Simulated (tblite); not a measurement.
**Run report: C₂H₈OSeSi, geometry relaxation**

System: C₂H₈OSeSi, SMILES COC[SiH2][SeH].
Method: GFN2-xTB geometry optimisation, gas phase (tblite 0.8.0).

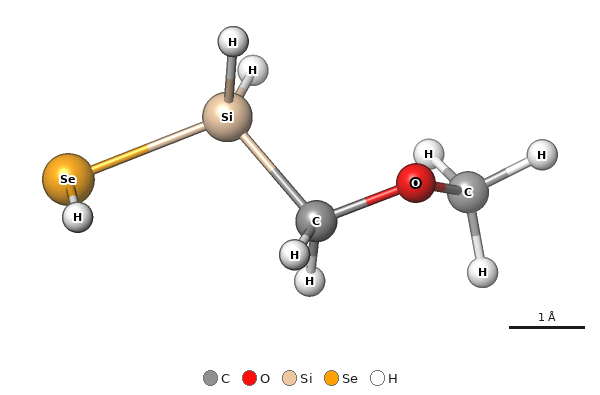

Fig. 1: The input geometry (ball-and-stick view, seen at a tilt). Bond lengths as drawn: C–H 1.10 to 1.12 Å, C–O 1.41 to 1.43 Å, C–Si 1.86 Å, H–Se 1.53 Å, H–Si 1.46 to 1.48 Å and Se–Si 2.28 Å.

Input file:
```
{"job": {"xc": "GFN2-xTB", "basis": "xTB", "kind": "relax"}, "charge": 0, "multiplicity": 1}
C     -2.109700    -0.156600     0.125200
O     -1.172200     0.575800    -0.632300
C      0.061300    -0.144800    -0.686200
Si     1.230800     0.477900     0.622700
Se     3.227800    -0.609600     0.424600
H     -2.414200    -1.087800    -0.407000
H     -1.740900    -0.385400     1.142700
H     -3.023500     0.473100     0.242800
H     -0.057700    -1.251100    -0.611400
H      0.517700     0.065300    -1.668500
H      1.433700     1.915600     0.468600
H      0.666800     0.196100     1.964600
H      3.375700    -0.068000    -1.003600
```

The first line tells a small driver script what to run in tblite; the rest is the geometry in Å.

Hardware: 1 CPU thread, shared host.

Launch command:
```bash
OMP_NUM_THREADS=1 python <driver script> task.json out
```

Log:
```
step      E/eV     max force
  0    -471.49736    1.319
  1    -471.59579    0.860
  2    -471.64635    0.355
  3    -471.65512    0.286
  4    -471.66377    0.241
  5    -471.66922    0.262
  6    -471.67627    0.262
  7    -471.67978    0.172
  8    -471.68227    0.130
  9    -471.68446    0.154
 10    -471.68741    0.187
 11    -471.69065    0.209
 12    -471.69332    0.164
 13    -471.69513    0.125
 14    -471.69675    0.128
 15    -471.69836    0.095
 16    -471.69969    0.093
 17    -471.70062    0.066
 18    -471.70128    0.058
 19    -471.70187    0.067
 20    -471.70249    0.069
 21    -471.70310    0.087
 22    -471.70376    0.092
 23    -471.70449    0.103
 24    -471.70518    0.105
 25    -471.70575    0.076
 26    -471.70627    0.057
 27    -471.70687    0.069
 28    -471.70761    0.075
 29    -471.70841    0.082
 30    -471.70922    0.080
 31    -471.71017    0.086
 32    -471.71145    0.108
 33    -471.71286    0.101
 34    -471.71401    0.093
 35    -471.71478    0.071
 36    -471.71548    0.078
 37    -471.71635    0.087
 38    -471.71713    0.067
 39    -471.71753    0.043
 40    -471.71780    0.048
 41    -471.71810    0.059
 42    -471.71850    0.057
 43    -471.71909    0.056
 44    -471.71983    0.069
 45    -471.72041    0.075
 46    -471.72109    0.064
 47    -471.72181    0.065
 48    -471.72268    0.066
 49    -471.72346    0.076
 50    -471.72399    0.058
 51    -471.72430    0.061
 52    -471.72461    0.057
 53    -471.72496    0.062
 54    -471.72597    0.066
 55    -471.72650    0.069
 56    -471.72726    0.059
 57    -471.72771    0.050
 58    -471.72817    0.040
 59    -471.72843    0.039
 60    -471.72843    0.039
 61    -471.72852    0.026
 62    -471.72877    0.030
 63    -471.72887    0.036
 64    -471.72917    0.038
 65    -471.72935    0.037
 66    -471.72951    0.042
 67    -471.72967    0.043
 68    -471.72990    0.054
 69    -471.73015    0.049
 70    -471.73035    0.032
 71    -471.73049    0.033
 72    -471.73062    0.033
 73    -471.73077    0.039
 74    -471.73090    0.030
 75    -471.73099    0.021
 76    -471.73106    0.020
 77    -471.73114    0.026
 78    -471.73125    0.029
 79    -471.73134    0.025
 80    -471.73140    0.023
 81    -471.73145    0.020
 82    -471.73151    0.027
 83    -471.73158    0.023
 84    -471.73162    0.014
 85    -471.73165    0.016
 86    -471.73168    0.015
 87    -471.73172    0.018
 88    -471.73177    0.021
 89    -471.73185    0.022
 90    -471.73192    0.021
 91    -471.73199    0.021
 92    -471.73205    0.023
 93    -471.73212    0.019
 94    -471.73217    0.021
 95    -471.73222    0.021
 96    -471.73227    0.020
 97    -471.73232    0.021
 98    -471.73238    0.020
 99    -471.73244    0.023
100    -471.73253    0.028
101    -471.73263    0.033
102    -471.73274    0.030
103    -471.73282    0.023
104    -471.73287    0.024
105    -471.73292    0.026
106    -471.73297    0.022
107    -471.73301    0.020
108    -471.73304    0.012
109    -471.73307    0.015
110    -471.73310    0.019
111    -471.73315    0.029
112    -471.73321    0.033
113    -471.73327    0.031
114    -471.73332    0.027
115    -471.73337    0.027
116    -471.73345    0.034
117    -471.73353    0.031
118    -471.73360    0.023
119    -471.73364    0.021
120    -471.73367    0.023
121    -471.73371    0.024
122    -471.73375    0.020
123    -471.73380    0.024
124    -471.73384    0.020
125    -471.73388    0.017
126    -471.73393    0.017
127    -471.73398    0.017
128    -471.73401    0.013
129    -471.73403    0.009
130    -471.73404    0.009
131    -471.73405    0.008
132    -471.73406    0.007
133    -471.73407    0.010
134    -471.73408    0.007
135    -471.73408    0.006
136    -471.73409    0.006
137    -471.73410    0.006
138    -471.73410    0.006
139    -471.73411    0.004
140    -471.73411    0.004
141    -471.73411    0.006
142    -471.73411    0.007
143    -471.73412    0.009
144    -471.73413    0.007
145    -471.73413    0.008
146    -471.73414    0.008
147    -471.73415    0.011
148    -471.73416    0.013
149    -471.73418    0.013
150    -471.73420    0.015
151    -471.73423    0.014
152    -471.73426    0.016
153    -471.73430    0.020
154    -471.73434    0.020
155    -471.73438    0.019
156    -471.73443    0.020
157    -471.73448    0.017
158    -471.73452    0.013
159    -471.73455    0.012
160    -471.73456    0.009
161    -471.73457    0.022
162    -471.73458    0.009
163    -471.73459    0.008
164    -471.73460    0.011
165    -471.73460    0.013
166    -471.73461    0.010
167    -471.73462    0.007
168    -471.73462    0.005
169    -471.73462    0.004
```

Trajectory as extended XYZ (Å, eV, eV/Å), 12 frames, from step=0 to step=169:
```
13
Properties=species:S:1:pos:R:3:forces:R:3 step=0 energy=-471.49736
C    -2.1097   -0.1566    0.1252   -0.8830   0.4020   0.0140
O    -1.1722    0.5758   -0.6323    0.0350  -1.0030   0.3890
C     0.0613   -0.1448   -0.6862   -0.0250  -0.3290  -0.9370
Si    1.2308    0.4779    0.6227    0.1180   0.4360   1.2390
Se    3.2278   -0.6096    0.4246    0.0820   0.4590  -1.0990
H    -2.4142   -1.0878   -0.4070    0.2830   0.3820   0.3670
H    -1.7409   -0.3854    1.1427   -0.0300  -0.0470  -0.4270
H    -3.0235    0.4731    0.2428    0.6540  -0.3030  -0.1810
H    -0.0577   -1.2511   -0.6114   -0.2800   0.6040  -0.2170
H     0.5177    0.0653   -1.6685   -0.3070  -0.1280   0.0540
H     1.4337    1.9156    0.4686    0.0440   0.0080   0.0050
H     0.6668    0.1961    1.9646    0.2850   0.0130  -0.2500
H     3.3757   -0.0680   -1.0036    0.0240  -0.4950   1.0430
13
Properties=species:S:1:pos:R:3:forces:R:3 step=15 energy=-471.69836
C    -2.1429   -0.1596    0.1316   -0.0140   0.0030  -0.0070
O    -1.1994    0.5085   -0.6626   -0.0470  -0.0120   0.0320
C     0.0580   -0.1469   -0.7309   -0.0620   0.0120  -0.0340
Si    1.2111    0.5089    0.6443    0.0250   0.0190   0.0830
Se    3.2353   -0.5343    0.4253    0.0740  -0.0390   0.0440
H    -2.4436   -1.1080   -0.3374    0.0110   0.0470   0.0710
H    -1.7596   -0.3696    1.1393   -0.0160   0.0490  -0.0740
H    -3.0090    0.4998    0.2039    0.0600  -0.0660  -0.0060
H    -0.0741   -1.2352   -0.6910    0.0110   0.0060  -0.0180
H     0.4653    0.0926   -1.7182    0.0170   0.0040   0.0080
H     1.4144    1.9474    0.5174   -0.0460   0.0290  -0.0310
H     0.8016    0.1586    2.0003   -0.0440  -0.0400  -0.0060
H     3.4385   -0.1618   -0.9397    0.0310  -0.0130  -0.0630
13
Properties=species:S:1:pos:R:3:forces:R:3 step=30 energy=-471.70922
C    -2.1306   -0.1430    0.1477   -0.0270  -0.0220   0.0090
O    -1.2106    0.5005   -0.6894    0.0120  -0.0170   0.0290
C     0.0528   -0.1408   -0.7540    0.0310   0.0210   0.0030
Si    1.1913    0.4959    0.6456    0.0450  -0.0110   0.0170
Se    3.2634   -0.4784    0.4478   -0.0090  -0.0020   0.0340
H    -2.4026   -1.1275   -0.2514   -0.0070  -0.0410  -0.0140
H    -1.7485   -0.2787    1.1656    0.0530   0.0600   0.0040
H    -3.0160    0.4883    0.1796   -0.0130   0.0100  -0.0100
H    -0.0643   -1.2329   -0.7462   -0.0070   0.0560  -0.0520
H     0.4738    0.1459   -1.7221   -0.0160  -0.0640  -0.0250
H     1.3248    1.9459    0.5263   -0.0120  -0.0230   0.0360
H     0.7781    0.0733    1.9823    0.0040   0.0180  -0.0260
H     3.4841   -0.2481   -0.9494   -0.0560   0.0160  -0.0040
13
Properties=species:S:1:pos:R:3:forces:R:3 step=46 energy=-471.72109
C    -2.0852   -0.1169    0.1686    0.0310   0.0050  -0.0070
O    -1.2145    0.4818   -0.7506    0.0460  -0.0100   0.0040
C     0.0601   -0.1320   -0.8043    0.0460  -0.0090   0.0250
Si    1.1617    0.4617    0.6504   -0.0520   0.0210  -0.0120
Se    3.2685   -0.4176    0.4737   -0.0240  -0.0090  -0.0590
H    -2.2752   -1.1641   -0.1015   -0.0470   0.0270   0.0280
H    -1.6851   -0.0859    1.1886   -0.0200   0.0130  -0.0070
H    -3.0112    0.4529    0.1285   -0.0240  -0.0460  -0.0080
H    -0.0460   -1.2260   -0.8248    0.0100   0.0230  -0.0310
H     0.4867    0.1772   -1.7633    0.0120  -0.0200   0.0410
H     1.2324    1.9200    0.6157    0.0000   0.0040   0.0210
H     0.7244   -0.0334    1.9546    0.0150   0.0060  -0.0060
H     3.3790   -0.3174   -0.9533    0.0070  -0.0050   0.0110
13
Properties=species:S:1:pos:R:3:forces:R:3 step=61 energy=-471.72852
C    -2.0636   -0.0971    0.1672   -0.0010   0.0040  -0.0060
O    -1.2165    0.4286   -0.8169    0.0050   0.0220   0.0120
C     0.0805   -0.1304   -0.8116   -0.0030  -0.0050   0.0040
Si    1.1300    0.4545    0.6807    0.0190  -0.0090   0.0150
Se    3.2327   -0.4148    0.4187    0.0000   0.0180   0.0060
H    -2.1987   -1.1786    0.0403    0.0050   0.0030  -0.0070
H    -1.6794    0.0906    1.1764   -0.0140   0.0130  -0.0040
H    -3.0220    0.4049    0.0502   -0.0060  -0.0130  -0.0150
H     0.0205   -1.2274   -0.8596    0.0010  -0.0180   0.0150
H     0.5427    0.2092   -1.7429   -0.0200   0.0040  -0.0070
H     1.1722    1.9140    0.7254    0.0110  -0.0020  -0.0140
H     0.7143   -0.0987    1.9673    0.0090  -0.0200   0.0110
H     3.2829   -0.3542   -1.0127   -0.0080   0.0030  -0.0090
13
Properties=species:S:1:pos:R:3:forces:R:3 step=76 energy=-471.73106
C    -2.0729   -0.0902    0.1607   -0.0020   0.0020   0.0080
O    -1.2061    0.4491   -0.7983   -0.0140  -0.0050  -0.0060
C     0.0813   -0.1338   -0.7976   -0.0110   0.0030   0.0030
Si    1.1440    0.4447    0.6877    0.0130   0.0000   0.0090
Se    3.2584   -0.3881    0.4069   -0.0080   0.0000  -0.0040
H    -2.1805   -1.1750    0.0357    0.0050   0.0030  -0.0110
H    -1.7264    0.1106    1.1808    0.0050   0.0100   0.0100
H    -3.0393    0.3875    0.0111    0.0080   0.0030  -0.0160
H    -0.0013   -1.2295   -0.8392    0.0160  -0.0050   0.0010
H     0.5424    0.1956   -1.7332   -0.0080  -0.0100  -0.0010
H     1.1854    1.9041    0.7221   -0.0100   0.0020   0.0140
H     0.7398   -0.1240    1.9711   -0.0040   0.0000   0.0110
H     3.2709   -0.3506   -1.0255    0.0090  -0.0020  -0.0180
13
Properties=species:S:1:pos:R:3:forces:R:3 step=92 energy=-471.73205
C    -2.0781   -0.0829    0.1534   -0.0030   0.0020  -0.0020
O    -1.2035    0.4438   -0.8054    0.0030  -0.0060   0.0010
C     0.0841   -0.1370   -0.7875    0.0040  -0.0080   0.0100
Si    1.1482    0.4425    0.6976   -0.0180   0.0050   0.0140
Se    3.2635   -0.3754    0.3802    0.0060   0.0040   0.0100
H    -2.1785   -1.1704    0.0459    0.0170   0.0030   0.0050
H    -1.7453    0.1412    1.1739   -0.0010  -0.0020  -0.0050
H    -3.0455    0.3840   -0.0208    0.0030   0.0150   0.0020
H     0.0044   -1.2337   -0.8131   -0.0010  -0.0100  -0.0170
H     0.5504    0.1787   -1.7252   -0.0040  -0.0050   0.0050
H     1.1720    1.9018    0.7574    0.0020  -0.0070   0.0020
H     0.7603   -0.1459    1.9787   -0.0010   0.0030  -0.0130
H     3.2637   -0.3462   -1.0529   -0.0090   0.0040  -0.0110
13
Properties=species:S:1:pos:R:3:forces:R:3 step=107 energy=-471.73301
C    -2.0729   -0.0676    0.1471    0.0010   0.0030   0.0030
O    -1.1931    0.4265   -0.8236   -0.0010  -0.0030  -0.0020
C     0.0926   -0.1553   -0.7817   -0.0030  -0.0050  -0.0050
Si    1.1408    0.4281    0.7133    0.0020  -0.0030  -0.0080
Se    3.2679   -0.3391    0.3546    0.0040   0.0000  -0.0140
H    -2.1736   -1.1580    0.0763    0.0080   0.0040  -0.0030
H    -1.7436    0.1890    1.1611    0.0000   0.0030   0.0020
H    -3.0381    0.3965   -0.0465    0.0000   0.0020   0.0030
H     0.0131   -1.2525   -0.8062   -0.0050  -0.0050   0.0060
H     0.5728    0.1545   -1.7143   -0.0010   0.0070   0.0010
H     1.1458    1.8858    0.7961   -0.0120   0.0080  -0.0020
H     0.7646   -0.1837    1.9859    0.0000  -0.0100   0.0000
H     3.2193   -0.3236   -1.0798    0.0070  -0.0020   0.0190
13
Properties=species:S:1:pos:R:3:forces:R:3 step=122 energy=-471.73375
C    -2.0632   -0.0471    0.1484    0.0030  -0.0010  -0.0060
O    -1.1845    0.4196   -0.8363    0.0020  -0.0010  -0.0100
C     0.0958   -0.1729   -0.7858   -0.0020  -0.0020   0.0020
Si    1.1311    0.4109    0.7175    0.0100  -0.0060  -0.0160
Se    3.2772   -0.2954    0.3455    0.0010   0.0080   0.0170
H    -2.1602   -1.1388    0.1081   -0.0080  -0.0110   0.0000
H    -1.7334    0.2377    1.1547    0.0000   0.0090   0.0040
H    -3.0293    0.4095   -0.0575   -0.0030   0.0040   0.0040
H     0.0062   -1.2695   -0.8047    0.0000   0.0010  -0.0010
H     0.5851    0.1295   -1.7164   -0.0120   0.0010   0.0070
H     1.0858    1.8674    0.8186    0.0060  -0.0070   0.0080
H     0.7723   -0.2390    1.9767   -0.0020   0.0040   0.0000
H     3.2128   -0.3112   -1.0864    0.0050   0.0010  -0.0100
13
Properties=species:S:1:pos:R:3:forces:R:3 step=138 energy=-471.73410
C    -2.0627   -0.0382    0.1501    0.0000  -0.0010   0.0000
O    -1.1859    0.4113   -0.8445   -0.0010  -0.0020   0.0030
C     0.0935   -0.1826   -0.7903    0.0000   0.0000  -0.0010
Si    1.1284    0.4000    0.7140    0.0020   0.0020   0.0000
Se    3.2875   -0.2667    0.3473   -0.0010  -0.0030   0.0050
H    -2.1640   -1.1305    0.1268    0.0000   0.0030   0.0010
H    -1.7287    0.2620    1.1507   -0.0010  -0.0010  -0.0020
H    -3.0282    0.4185   -0.0590    0.0020   0.0000   0.0000
H     0.0028   -1.2791   -0.8075   -0.0020  -0.0010   0.0000
H     0.5825    0.1185   -1.7209    0.0010  -0.0010  -0.0010
H     1.0700    1.8546    0.8332   -0.0010  -0.0020   0.0000
H     0.7730   -0.2642    1.9671    0.0010   0.0010  -0.0010
H     3.2274   -0.3032   -1.0849    0.0000   0.0040  -0.0040
13
Properties=species:S:1:pos:R:3:forces:R:3 step=153 energy=-471.73430
C    -2.0643   -0.0282    0.1517    0.0040   0.0010  -0.0070
O    -1.1844    0.4031   -0.8480    0.0020   0.0070  -0.0160
C     0.0917   -0.1981   -0.7913    0.0000   0.0010   0.0030
Si    1.1281    0.3869    0.7114   -0.0070  -0.0050   0.0040
Se    3.2886   -0.2754    0.3486    0.0010   0.0000  -0.0200
H    -2.1722   -1.1196    0.1415   -0.0020  -0.0090   0.0090
H    -1.7299    0.2835    1.1485    0.0030  -0.0050   0.0030
H    -3.0266    0.4317   -0.0649   -0.0010   0.0000   0.0010
H    -0.0029   -1.2943   -0.8027   -0.0140   0.0020   0.0040
H     0.5801    0.0947   -1.7249    0.0060   0.0030   0.0080
H     1.0625    1.8409    0.8344    0.0020   0.0000  -0.0020
H     0.7771   -0.2818    1.9635    0.0000   0.0030  -0.0030
H     3.2479   -0.2428   -1.0856    0.0050   0.0010   0.0150
13
Properties=species:S:1:pos:R:3:forces:R:3 step=169 energy=-471.73462
C    -2.0671   -0.0160    0.1513    0.0010   0.0000   0.0000
O    -1.1853    0.3964   -0.8547   -0.0010   0.0000  -0.0020
C     0.0838   -0.2190   -0.7906    0.0000   0.0020   0.0000
Si    1.1265    0.3671    0.7074   -0.0010  -0.0010   0.0010
Se    3.2871   -0.2981    0.3462    0.0000   0.0000  -0.0010
H    -2.1829   -1.1069    0.1563   -0.0020  -0.0010  -0.0010
H    -1.7280    0.3050    1.1437    0.0000  -0.0010   0.0020
H    -3.0267    0.4480   -0.0688    0.0020   0.0010   0.0000
H    -0.0264   -1.3138   -0.7924    0.0010   0.0020   0.0030
H     0.5785    0.0593   -1.7252   -0.0010  -0.0010  -0.0020
H     1.0647    1.8218    0.8262    0.0000  -0.0020  -0.0010
H     0.7822   -0.2991    1.9623    0.0010   0.0000  -0.0020
H     3.2893   -0.1441   -1.0796   -0.0020   0.0010   0.0020
```

Key numbers:

```tsv
quantity	value
outcome	converged
total energy	−471.7346 eV
wall time	0.86 s
peak memory	0.19 GiB
```

Hardware used: one thread of AMD EPYC 7R13. The machine was shared with other jobs.
